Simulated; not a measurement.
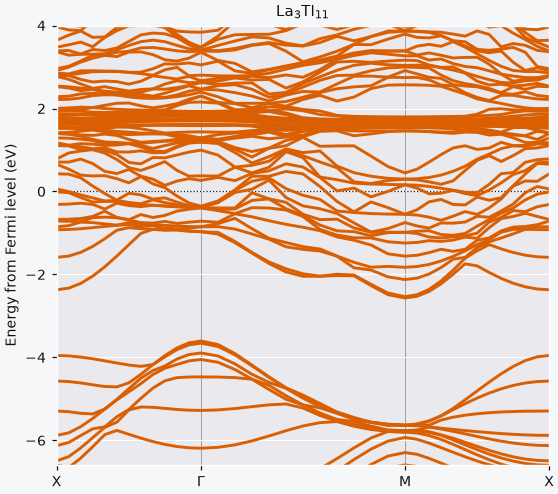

Band structure. Energies are counted from the Fermi level.

The material is a (100) slab cut from LaTl3 (Pm-3m), of composition La3Tl11 (not the bulk's), ended by Tl planes, 14 atoms in the cell.

Level of theory: DFT PBE, scalar-relativistic, plane waves, PAW, no spin polarisation, 7×7×1 k mesh, 420 eV cutoff, Gaussian smearing of 0.1 eV.

Does this material conduct, going by its bands?

A metal: bands cross the Fermi level along this path.

On which lines of the path do bands cross the Fermi level?

Bands cross the Fermi level on every line of the path.

Spin-orbit coupling is left out, which matters for Tl.

The PBE single point behind this (14 atoms in its input) took 4 min (wall time) on 4 threads of Arm Neoverse V1, with a peak memory of 3.7 GiB. The host was shared, and the program was a development build.
